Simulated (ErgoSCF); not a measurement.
# LiH (SMILES [LiH]): levels of theory compared

Aim: a comparison of 6 runs (HF/STO-3G, HF/def2-SVP, HF/def2-TZVP, B3LYP/6-31G*, PBE0/def2-TZVP, SVWN3(Ergo)/6-31++G**) of LiH. 

The results are computed with ErgoSCF 3.8.

3 further runs of the same task are left out: 1 that didn't finish, 2 set aside as unsound or not needed.

## 1. Starting point

LiH: 2 atoms, total charge 0, spin state singlet. As SMILES, `[LiH]`. Geometry: the measured bond length.

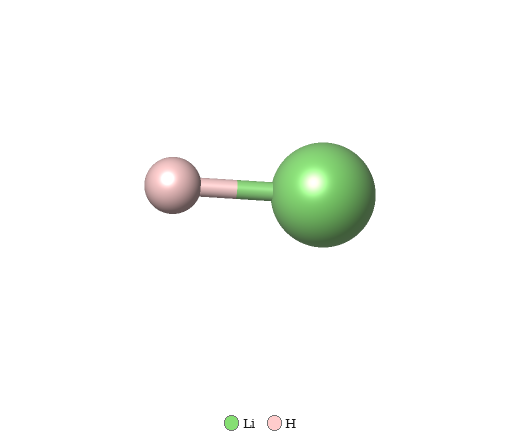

Viewed from a chosen angle; lithium green, hydrogen pink.

## 2. A single-point energy at HF/STO-3G (run 1)

Contents of job.ego:

```
set_nthreads("env")
molecule_inline Angstrom
Li       0.000000       0.000000       0.000000
H        0.000000       0.000000       1.595700
EOF
scf.use_diagonalization = 1
tmpdir = "."
scf.output_mulliken_pop = 1
scf.max_number_of_iterations = 120
basis = "STO-3G"
run "HF"
```

The basis set STO-3G is read from a file made from the Basis Set Exchange's data (not shown).

On the command line:

```bash
ergo job.ego
```

The log of the run:

```text
INMA ERGO version 3.8
INMA reading input from file job.ego
INMA Li (charge=3.0) 0.000000 0.000000 0.000000
INMA H (charge=1.0) 0.000000 0.000000 3.015436
INMA  use_diagonalization := 1
INMA  output_mulliken_pop := 1
INMA  max_number_of_iterations := 120
INMA  basis := STO-3G
INMA Basis really set to STO-3G
INMA running HF
INMA Running HF
INSC SCF_general constructor, number of basis functions: 6
INSC Min internuclear distance:      3.01544 a.u.  =      1.59570 Angstrom
INSC Max internuclear distance:      3.01544 a.u.  =      1.59570 Angstrom
INSC Euclidean norm of overlap matrix =          1.68534557395  (acc 1.49e-08)
INSC Euclidean norm of invCholFactor after truncation =          1.70096066763
INSC Beginning of SCF cycle 1
INSC nuclearEnergy, energy_2el, energy = 0.994881, 2.397863, -4.007145
INSC Energy   1 =         -4.00714539103
INSC maxabs FDS-SDF is    0.456
INDE E_HOMO =         -0.39807819676
INDE E_LUMO =         -0.10767693066
INSC Beginning of SCF cycle 2
INSC nuclearEnergy, energy_2el, energy = 0.994881, 3.614974, -7.857477
INSC Energy   2 =         -7.85747729156
INSC maxabs FDS-SDF is   0.0831
INSC using DIIS to get combined Fock matrix, number of iters used for DIIS:  2
INDE E_HOMO =         -0.28886804761
INDE E_LUMO =          0.05443634351
INSC Beginning of SCF cycle 3
INSC nuclearEnergy, energy_2el, energy = 0.994881, 3.595777, -7.861618
INSC Energy   3 =         -7.86161773345  ( diff     -0.004140441883447 )
INSC maxabs FDS-SDF is   0.0199
INSC using DIIS to get combined Fock matrix, number of iters used for DIIS:  3
INDE E_HOMO =         -0.28512784530
INDE E_LUMO =          0.07922275364
INSC Beginning of SCF cycle 4
INSC nuclearEnergy, energy_2el, energy = 0.994881, 3.588873, -7.861975
INSC Energy   4 =         -7.86197456671  ( diff     -0.000356833261785 )
INSC maxabs FDS-SDF is  0.00251
INSC using DIIS to get combined Fock matrix, number of iters used for DIIS:  4
INDE E_HOMO =         -0.28507637945
INDE E_LUMO =          0.07805575910
INSC Beginning of SCF cycle 5
INSC nuclearEnergy, energy_2el, energy = 0.994881, 3.588505, -7.862000
INSC Energy   5 =         -7.86200044296  ( diff     -0.000025876251099 )
INSC maxabs FDS-SDF is 0.000625
INSC using DIIS to get combined Fock matrix, number of iters used for DIIS:  5
INDE E_HOMO =         -0.28562244493
INDE E_LUMO =          0.07831821271
INSC Beginning of SCF cycle 6
INSC nuclearEnergy, energy_2el, energy = 0.994881, 3.588270, -7.862002
INSC Energy   6 =         -7.86200208666  ( diff     -0.000001643704023 )
INSC maxabs FDS-SDF is 3.47e-05
INSC using DIIS to get combined Fock matrix, number of iters used for DIIS:  6
INDE E_HOMO =         -0.28564026719
INDE E_LUMO =          0.07824501595
INSC Beginning of SCF cycle 7
INSC nuclearEnergy, energy_2el, energy = 0.994881, 3.588287, -7.862002
INSC Energy   7 =         -7.86200208788  ( diff     -0.000000001214804 )
INSC maxabs FDS-SDF is 5.64e-06
INSC using DIIS to get combined Fock matrix, number of iters used for DIIS:  7
INDE E_HOMO =         -0.28563673701
INDE E_LUMO =          0.07825475284
INSC Beginning of SCF cycle 8
INSC nuclearEnergy, energy_2el, energy = 0.994881, 3.588284, -7.862002
INSC Energy   8 =         -7.86200208791  ( diff     -0.000000000033072 )
INSC maxabs FDS-SDF is 2.26e-08
RESC CONVERGED after   8 iterations.
RESC FINAL ENERGY:         -7.86200208791
TISC Main SCF loop took      0.04 usr cpu s       0.01 sys cpu s       0.05 wall s
INSC SCF: dipole_moment_x [atomic units] =       0.00000000
INSC SCF: dipole_moment_y [atomic units] =      -0.00000000
INSC SCF: dipole_moment_z [atomic units] =      -1.91115731
INSC Sum of Mulliken charges (electrons):       4.0000000
INSC Mulliken charge of atom 0 =      -0.0161039
INSC Mulliken charge of atom 1 =       0.0161039
INSC Sum of Mulliken atomic charges:      -0.0000000
```

Run time: 0.38 s. Hardware: 1 thread of Arm Neoverse V1, shared host; peak memory 0.26 GiB.

## 3. A single-point energy at HF/def2-SVP (run 2)

Contents of input.ego:

```
# single point, HLi
set_nthreads(1)
scf.use_diagonalization = 1
scf.output_mulliken_pop = 1
tmpdir = "."
basis = "def2-SVP"
scf.max_number_of_iterations = 120
molecule_inline
Li     0.00000000     0.00000000     0.00000000
H      0.00000000     0.00000000     3.01543598
EOF
run "HF"
```

The basis set def2-SVP is read from a file made from the Basis Set Exchange's data (not shown).

On the command line:

```bash
ergo < input.ego
```

The log of the run:

```text
[...]
INSC SCF_general constructor, number of basis functions: 14
[...]
INSC Energy   1 =         -1.25900473253
[...]
INDE E_LUMO =          0.01445305979
[...]
INSC Energy  10 =         -7.97866441850  ( diff     -0.000000000010230 )
[...]
RESC CONVERGED after  10 iterations.
RESC FINAL ENERGY:         -7.97866441850
[...]
INSC SCF: dipole_moment_x [atomic units] =      -0.00000000
INSC SCF: dipole_moment_y [atomic units] =       0.00000000
INSC SCF: dipole_moment_z [atomic units] =      -2.33270726
[...]
```

Run time: 0.46 s. Hardware: 1 thread of Arm Neoverse V1, shared host; peak memory 0.26 GiB.

Run 3 isn't shown in full; the table further down has it.

## 4. The energy at B3LYP/6-31G(d) (spherical functions) (run 4)

Contents of input.ego:

```
set_nthreads(1)
spin_polarization = 0
basis = "6-31G*"
scf.output_mulliken_pop = 1
tmpdir = "."
XC.radint = 1e-11
XC.angint = 41
scf.max_number_of_iterations = 120
scf.use_diagonalization = 1
XC.sparse_mode = 0
charge = 0
molecule_inline
Li   0.00000000   0.00000000   0.00000000
H    0.00000000   0.00000000   3.01543598
EOF
run "B3LYP-G"
```

The basis set 6-31G* is read from a file made from the Basis Set Exchange's data (not shown).

On the command line:

```bash
ergo input.ego
```

The log of the run:

```text
[...]
INDF Weighted mixed functional:
[...]
INSC Energy   1 =         -2.27702044262
[...]
INDE E_LUMO =         -0.04507309996
[...]
INSC Energy   9 =         -8.08180340571  ( diff     -0.000000000004116 )
[...]
RESC CONVERGED after   9 iterations.
RESC FINAL ENERGY:         -8.08180340571
[...]
INSC SCF: dipole_moment_x [atomic units] =       0.00000000
INSC SCF: dipole_moment_y [atomic units] =      -0.00000000
INSC SCF: dipole_moment_z [atomic units] =      -2.20145157
[...]
```

Run time: 0.78 s. Hardware: 1 thread of Arm Neoverse V1, shared host; peak memory 0.26 GiB.

Run 5 isn't shown in full; the table further down has it.

## 5. A single-point energy at SVWN3(Ergo)/6-31++G(d,p) (spherical functions) (run 6)

Contents of job.ego:

```
set_nthreads(1)
molecule_inline
Li   0.00000000   0.00000000   0.00000000
H    0.00000000   0.00000000   3.01543598
EOF
scf.use_diagonalization = 1
scf.output_mulliken_pop = 1
scf.max_number_of_iterations = 80
XC.type = "LMG"
basis = "6-31++Gss"
tmpdir = "."
run "SVWN3"
```

On the command line:

```bash
ergo < job.ego
```

The log of the run:

```text
[...]
INDF Weighted mixed functional:
[...]
INSC Energy   1 =         -1.15191542746
[...]
INDE E_LUMO =         -0.06658045788
[...]
INSC Energy  10 =         -7.98586908545  ( diff     -0.000000000000428 )
[...]
RESC CONVERGED after  10 iterations.
RESC FINAL ENERGY:         -7.98586908545
[...]
INSC SCF: dipole_moment_x [atomic units] =       0.00000000
INSC SCF: dipole_moment_y [atomic units] =      -0.00000000
INSC SCF: dipole_moment_z [atomic units] =      -2.21915578
[...]
```

It took 0.62 s on 1 thread of Arm Neoverse V1, shared host; peak memory 0.26 GiB.

## 6. The series

| run | level | integration grid | radint | energy (Eh) | dipole moment (D) | wall time |
| --- | --- | --- | --- | --- | --- | --- |
| 1 | HF/STO-3G | – | – | -7.862002 | 4.86 | 0.38 s |
| 2 | HF/def2-SVP | – | – | -7.978664 | 5.93 | 0.46 s |
| 3 | HF/def2-TZVP | – | – | -7.985172 | 6.05 | 0.5 s |
| 4 | B3LYP/6-31G* (spherical functions) | Turbo | 1e-11 | -8.081803 | 5.60 | 0.78 s |
| 5 | PBE0/def2-TZVP | Turbo | 1e-11 | -8.050561 | 5.78 | 0.82 s |
| 6 | SVWN3(Ergo)/6-31++G** (spherical functions) | LMG | – | -7.985869 | 5.64 | 0.62 s |

## 7. Outcome

| quantity | value |
| --- | --- |
| run 6: total energy | -7.98587 Eh |
| run 6: dipole moment | 5.64 D |

The dipole moment (its size) runs from 4.86 D (HF/STO-3G) to 6.05 D (HF/def2-TZVP). Totals of different functionals can't be ranked against each other. In run 1 the basis is minimal, so the values are rough. All runs together took 3.6 s, the longest 0.82 s.
